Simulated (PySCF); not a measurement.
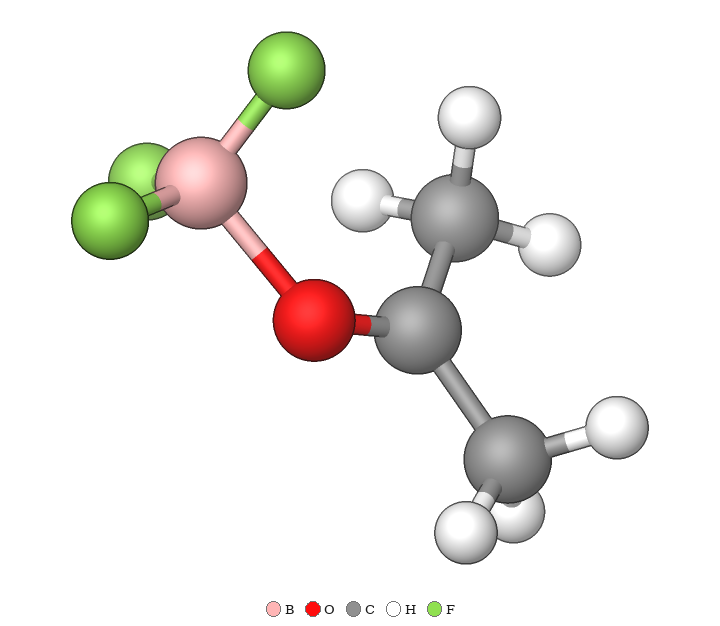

A ball-and-stick model of a molecule. Every bond is drawn as one stick, whatever its order.

Question: Give the formula.

Answer: C3H6BF3O, 14 atoms: 3 carbon, 6 hydrogen, 1 boron, 3 fluorine and 1 oxygen.

Question: How many bonds of each kind are drawn?

Answer: 6 C–H, 3 B–F, 2 C–C, 1 B–O, 1 C–O. Sticks follow a distance rule.

More results for the same structure follow; atom numbers are the same in all pictures, views and colours differ. Computed geometry: PBE0-D3(BJ)/def2-SVP optimisation. No frequency run is at hand to confirm it as a minimum.

**Levels of theory compared**

No frequency run is at hand to confirm it as a minimum. Program: PySCF 2.14.0.

Compare HOMO–LUMO gap (eV), HOMO energy (eV), dipole (D) at these levels: B3LYP/pcJ-1; B3LYP/pcSseg-1; CAM-B3LYP/def2-SVPD; PBE0/pcSseg-1.

```csv
level,HOMO–LUMO gap (eV),HOMO energy (eV),dipole (D)
B3LYP/pcJ-1,6.84,−9.35,7.26
B3LYP/pcSseg-1,6.84,−9.35,7.28
CAM-B3LYP/def2-SVPD,10.06,−11.17,7.41
PBE0/pcSseg-1,7.36,−9.62,7.32
```

**Core levels**

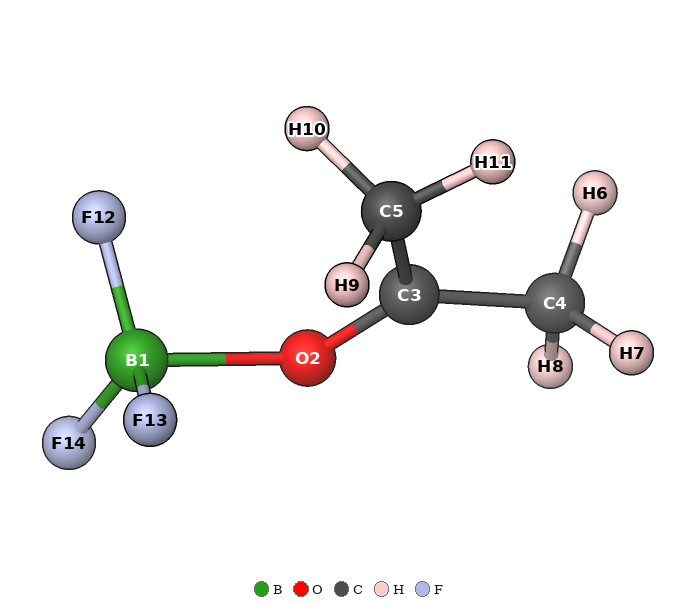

No frequency run is at hand to confirm it as a minimum. Properties computed with delta-SCF UKS SCAN, pcX-2 on the ionised atom (unc-x2c-TZVPall on a metal), pcseg-1 elsewhere, spin-free X2C (PySCF 2.14.0).

Give the core-electron binding energies (to vacuum) of B1 1s, O2 1s, C3 1s, C4 1s, F12 1s.

```tsv
atom	level	binding energy (eV)
B1	1s	199.8
O2	1s	539.9
C3	1s	295.1
C4	1s	292.3
F12	1s	692.1
```

**Spin–spin coupling**

No frequency run is at hand to confirm it as a minimum. Method: B3LYP/pcJ-1 indirect spin-spin coupling, non-relativistic, gas phase (PySCF 2.14.0). Isotopes: 11B, 13C, 19F, 1H, 17O.

Give the spin–spin coupling constants of these pairs, with the number of bonds between them: B1/F14, B1/C3, O2/F13, O2/F14, F13/F14, B1/C4, C3/F14, C3/F13.

```
    pair  bonds apart  J (Hz)
 B1, F14            1   −43.4
  B1, C3            2    −0.6
 O2, F13            2   −13.3
 O2, F14            2   −47.2
F13, F14            2   −32.1
  B1, C4            3     1.9
 C3, F14            3     8.7
 C3, F13            3    −2.0
```

Density functionals are unreliable for couplings to fluorine, so those rows may be far off.

Time and hardware: 6 timed runs behind this (inputs of 14 atoms) needed 45 s to 4.8 min of wall time each (median 2.2 min), on one thread of Intel Xeon at 2.5 GHz. Among them: B3LYP/pcSseg-1 NMR shielding, 45 s; PBE0/pcSseg-1 NMR shielding, 71 s; TDDFT CAM-B3LYP/def2-SVPD, 2.3 min; B3LYP/pcJ-1 indirect spin-spin coupling, 3 min; PBE0-D3(BJ)/def2-SVP geometry optimisation, 4.8 min. The times give a sense of scale, and aren't a controlled comparison. The hosts were shared with other jobs, which can slow a run.
